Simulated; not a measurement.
**KCd3: one candidate structure**

Aim: relax KCd3 from this start, ReO3 type (Pm-3m, No. 221), and see where it ends.

Program: an electronic-structure code. Level of theory: DFT PBE, scalar-relativistic, plane waves, PAW. These are calculated values, not measurements.

### 1 The structure to begin with

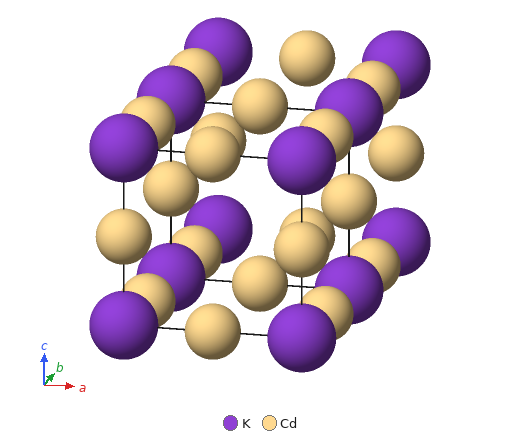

Start, viewed slightly off an axis; potassium purple, cadmium orange. 1×2×1 cells are drawn. Atoms on the faces are drawn again on the opposite ones.

Coordinates:

```
K Cd
1.0
     5.12461    0.00000    0.00000
     0.00000    5.12461    0.00000
     0.00000    0.00000    5.12461
K Cd
1 3
Direct
  0.00000 0.00000 0.00000
  0.50000 0.00000 0.00000
  0.00000 0.50000 0.00000
  0.00000 0.00000 0.50000
```

### 2 A first look at the start

File input.yaml:

```yaml
crystal:
  lattice:
    - [5.1246137863, 0.0, 0.0]
    - [0.0, 5.1246137863, 0.0]
    - [0.0, 0.0, 5.1246137863]
  atoms:
    - { symbol: K, position: [0.0, 0.0, 0.0] }
    - { symbol: Cd, position: [0.5, 0.0, 0.0] }
    - { symbol: Cd, position: [0.0, 0.5, 0.0] }
    - { symbol: Cd, position: [0.0, 0.0, 0.5] }
basis:
  ecutwfc: 420
kpoints:
  mp_grid: { grid: [4, 4, 4] }
hamiltonian:
  xc: pbe
scf:
  occupations: { method: gaussian, width: 0.1 }
  lower_state_search: "off"
output:
  forces: true
  stress: true
  eigenvalues: true
```

Command:

```
$ dft run input.yaml --threads 1 --pin off --max-ram 2560MiB --backend cpu --events-out ev --progress --plain --runs-dir out
```

Log, shortened:

```text
[...]
SCF converged after 8 iterations
Free energy (F): -26294.896011 eV
[...]
E sigma→0 (E₀):  -26294.885212 eV
Entropy (-TS):   -0.021598 eV (-5.399 meV/atom)
Fermi energy:    7.459814 eV
[...]
--- Forces (eV/Å), atoms counted from 1 ---
  atom   1  K      0.00000000    -0.00000000    -0.00000000
  atom   2  Cd     0.00000000    -0.00000000     0.00000000
  atom   3  Cd     0.00000000     0.00000000     0.00000000
  atom   4  Cd     0.00000000     0.00000000     0.00000000
[...]
--- Stress (GPa, compression-positive) ---
       14.201717       0.000000       0.000000
       -0.000000      14.201717       0.000000
        0.000000      -0.000000      14.201717
  P = ⅓ Tr σ = 14.2017 GPa (142.017 kbar)
--- Band table (eV; the first three rows and the last of 10) ---
[...]
```

It took 3.2 s on 1 thread of Arm Neoverse V2, shared host; peak memory 0.36 GiB.

The probe gives pressure 14.2 GPa, largest force 0.00 eV/Å, gap on this mesh none (metal). With stress or forces this large, a rough relaxation on a coarse mesh goes ahead of the careful one.

[end of part 1 of 3]
